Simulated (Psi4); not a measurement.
# RbI (SMILES [Rb][I]) at TPSSh/def2-TZVPP (core potential)

Aim: the vertical ionisation energy of RbI at TPSSh/def2-TZVPP (core potential), from 2 runs. 

The results are computed with Psi4 1.11.

2 further runs of the same task are left out: 2 set aside as unsound or not needed.

## 1. The system as given

RbI: 2 atoms, total charge 0, spin state singlet. As SMILES, `[Rb][I]`. Geometry: the measured bond length.

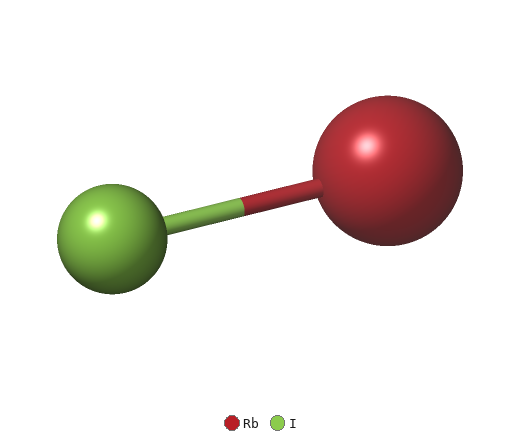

Viewed from a chosen angle; rubidium red, iodine green.

## 2. Energy and gradient at TPSSh/def2-TZVPP (core potential)

irb.inp reads:

```
memory 1600 mb

molecule mol {
  Rb     0.00000000     0.00000000     0.00000000
  I      0.00000000     0.00000000     6.00343124
  units au
  symmetry c1
  no_reorient
  no_com
}

set basis def2-TZVPP
set puream true
set e_convergence 1e-09
set d_convergence 1e-08
set scf_type pk
set dft_radial_points 99
set dft_spherical_points 590

E, wfn = gradient("tpssh", return_wfn=True)
```

Command:

```
psi4 -i irb.inp -o irb.out -n 1
```

irb.out:

```text
[...]
    !!!  WARNING: ECP capability is in beta. Please check occupations closely.  !!!
[...]
  Running in c1 symmetry.
[...]
  Nuclear repulsion =   37.478567006957171
[...]
  Multiplicity = 1
[...]
  Nalpha       = 17
  Nbeta        = 17
[...]
    Number of basis functions: 90
[...]
   @RKS iter   1:  -321.43242892939321   -2.50488e+00   1.00063e-02 ADIIS/DIIS
[...]
   @RKS iter  11:  -321.79844551629566   -1.39266e-11   4.54001e-09 DIIS
[...]
    Orbital Energies [Eh]
    ---------------------
    Doubly Occupied:
       1A     -6.652291     2A     -4.682398     3A     -4.681598
       4A     -4.681598     5A     -1.756342     6A     -1.755908
       7A     -1.755908     8A     -1.755094     9A     -1.755091
      10A     -1.264175    11A     -0.640935    12A     -0.640935
      13A     -0.640189    14A     -0.556126    15A     -0.187485
      16A     -0.177585    17A     -0.177585
[...]
  @RKS Final Energy:  -321.79844551629566
   => Energetics <=
    Nuclear Repulsion Energy =             37.4785670069571708
    One-Electron Energy =                -635.0530612820288070
    Two-Electron Energy =                 299.2489001006971989
    DFT Exchange-Correlation Energy =     -23.4728513419212277
    Empirical Dispersion Energy =           0.0000000000000000
    VV10 Nonlocal Energy =                  0.0000000000000000
    Total Energy =                       -321.7984455162956579
[...]
 Multipole Moments:
 ------------------------------------------------------------------------------------
     Multipole            Electronic (a.u.)      Nuclear  (a.u.)        Total (a.u.)
 ------------------------------------------------------------------------------------
 L = 1.  Multiply by 2.5417464519 to convert [e a0] to [Debye]
 Dipole X            :          0.0000000            0.0000000            0.0000000
 Dipole Y            :         -0.0000000            0.0000000           -0.0000000
 Dipole Z            :       -154.5873868          150.0857810           -4.5016058
 Magnitude           :                                                    4.5016058
[...]
  -Total Gradient:
     Atom            X                  Y                   Z
    ------   -----------------  -----------------  -----------------
       1        0.000000000208    -0.000000000063     0.004680422642
       2       -0.000000000207     0.000000000063    -0.004687157725
[...]
```

It took 34 s on 1 thread of Intel Xeon Platinum 8259CL at 2.50GHz (Skylake/Cascade Lake), shared host; peak memory 0.88 GiB.

## 3. The doublet cation: a single-point energy at UTPSSh/def2-TZVPP (core potential)

irb.inp reads:

```
memory 1.6 GB

molecule molecule1 {
  1 2
  Rb     0.000000     0.000000     0.000000
  I      0.000000     0.000000     3.176879
  symmetry c1
  no_reorient
  no_com
}

set globals {
  reference            uks
  puream               true
  e_convergence        1e-09
  d_convergence        1e-08
  scf_type             pk
  dft_radial_points    99
  dft_spherical_points 590
  maxiter              100
}

energy_value, wavefunction = energy("tpssh/def2-TZVPP", return_wfn=True)
print_variables()
```

Command:

```
psi4 -i irb.inp -o irb.out -n 1
```

irb.out:

```text
[...]
    !!!  WARNING: ECP capability is in beta. Please check occupations closely.  !!!
[...]
  Running in c1 symmetry.
[...]
  Nuclear repulsion =   37.478566983744109
[...]
  Multiplicity = 2
[...]
  Nalpha       = 17
  Nbeta        = 16
[...]
    Number of basis functions: 90
[...]
   @UKS iter   1:  -321.34599808422257   -2.41845e+00   7.79963e-03 ADIIS/DIIS
[...]
   @UKS iter  10:  -321.51898983686812   -2.44427e-12   3.01826e-09 DIIS
[...]
   @S^2 Observed:                7.531024586E-01
[...]
    Orbital Energies [Eh]
    ---------------------
    Alpha Occupied:
       1A     -6.948452     2A     -4.991133     3A     -4.971707
       4A     -4.970965     5A     -2.063139     6A     -2.058054
       7A     -2.057228     8A     -2.041289     9A     -2.041193
      10A     -1.429797    11A     -0.859723    12A     -0.805073
      13A     -0.804304    14A     -0.800297    15A     -0.480948
      16A     -0.447257    17A     -0.439020
    Alpha Virtual:
      18A     -0.187181    19A     -0.125367    20A     -0.122990
      21A     -0.120745    22A     -0.091425    23A     -0.091317
      24A     -0.091148    25A     -0.086512    26A     -0.084742
[...]
  @UKS Final Energy:  -321.51898983686812
   => Energetics <=
    Nuclear Repulsion Energy =             37.4785669837441091
    One-Electron Energy =                -626.3118564532003347
    Two-Electron Energy =                 290.5808342024355397
    DFT Exchange-Correlation Energy =     -23.2665345698474830
    Empirical Dispersion Energy =           0.0000000000000000
    VV10 Nonlocal Energy =                  0.0000000000000000
    Total Energy =                       -321.5189898368681156
[...]
 Multipole Moments:
 ------------------------------------------------------------------------------------
     Multipole            Electronic (a.u.)      Nuclear  (a.u.)        Total (a.u.)
 ------------------------------------------------------------------------------------
 L = 1.  Multiply by 2.5417464519 to convert [e a0] to [Debye]
 Dipole X            :          0.0000002            0.0000000            0.0000002
 Dipole Y            :         -0.0000000            0.0000000           -0.0000000
 Dipole Z            :       -149.3226778          150.0857811            0.7631033
 Magnitude           :                                                    0.7631033
[...]
```

Wall time 29 s (1 thread of Intel Xeon Platinum 8259CL at 2.50GHz (Skylake/Cascade Lake), shared host); peak memory 0.89 GiB.

## 4. Results

Level: TPSSh/def2-TZVPP (core potential).

```
                                          quantity          value
                         singlet RbI: total energy  -321.79845 Eh
                        singlet RbI: dipole moment        11.44 D
                          singlet RbI: HOMO energy       -4.83 eV
                          singlet RbI: LUMO energy       -1.69 eV
                        singlet RbI: HOMO–LUMO gap        3.14 eV
             singlet RbI: largest force on an atom     0.241 eV/Å
                      doublet cation: total energy  -321.51899 Eh
doublet cation: HOMO energy (highest over α and β)      -11.62 eV
 doublet cation: LUMO energy (lowest over α and β)      -10.44 eV
                              doublet cation: ⟨S²⟩          0.753
vertical ionisation energy (to the doublet cation)       7.604 eV
```

Removing an electron at fixed nuclei costs 7.60 eV (734 kJ/mol). −ε(HOMO) before ionisation, 4.83 eV, is 2.77 eV below this ionisation energy.
